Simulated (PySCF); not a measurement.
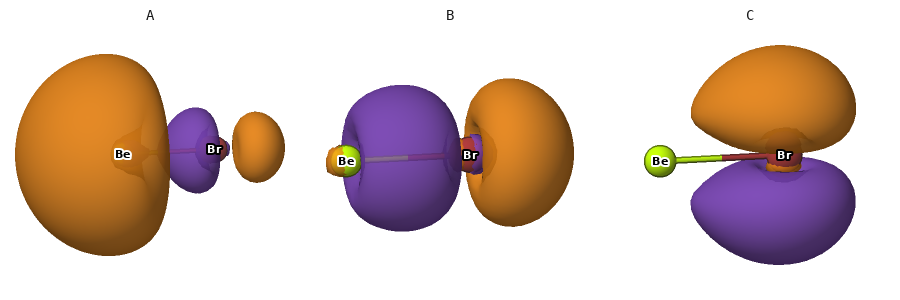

*BeBr (doublet). Three frontier β-spin orbitals, each drawn at the value that holds 80 % of its norm (orange and purple are the two phases), in no order; of a degenerate pair one member is drawn.*

Theory: PySCF 2.14.0, PBE0/cc-pVTZ(-PP), non-relativistic Hamiltonian with scalar-relativistic core potentials where named, at a bond length of 1.962 Å.

Question: Name the orbitals and rank them from lowest to highest energy.

Answer: Orbital B: σ, occupied in this spin, −10.65 eV; mainly on Br (75 %).
Orbital C: π, occupied in this spin, −8.89 eV; mainly on Br (95 %).
Orbital A: σ, empty in this spin, −2.22 eV; mainly on Be (100 %).
